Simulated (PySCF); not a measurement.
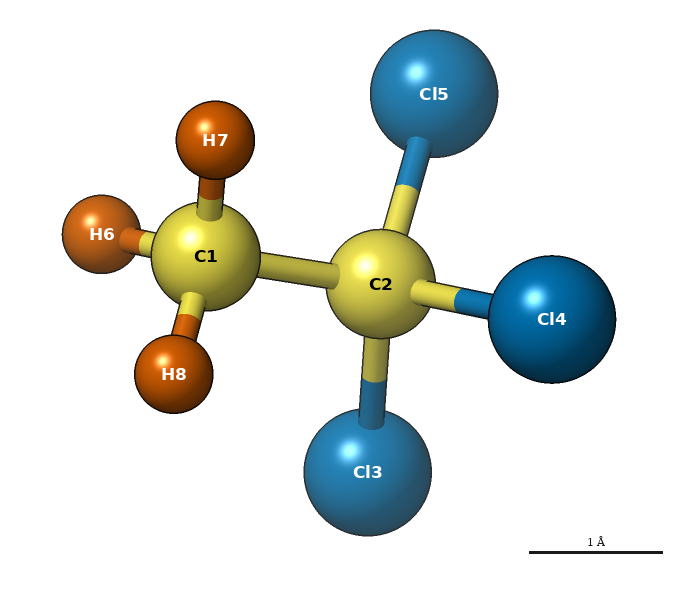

Orthographic view with a scale bar. The computed structure is the end point of a PBE0-D3(BJ)/def2-SVP optimisation. No frequency run is at hand to confirm it as a minimum.

Reconstruct the coordinates (Å) as seen: x to the right, y up, z towards the viewer, origin at the mean of the atomic positions.

```xyz
8
C2H3Cl3
C   -0.74   0.12   0.39
C    0.58  -0.09  -0.31
Cl   0.48  -1.51  -1.38
Cl   1.87  -0.36   0.89
Cl   0.98   1.34  -1.28
H   -1.53   0.28  -0.35
H   -0.67   0.99   1.05
H   -0.98  -0.77   0.99
```

Timing: the PBE0-D3(BJ)/def2-SVP geometry optimisation behind this (8 atoms in its input) needed 22 s on one thread (processor not recorded).
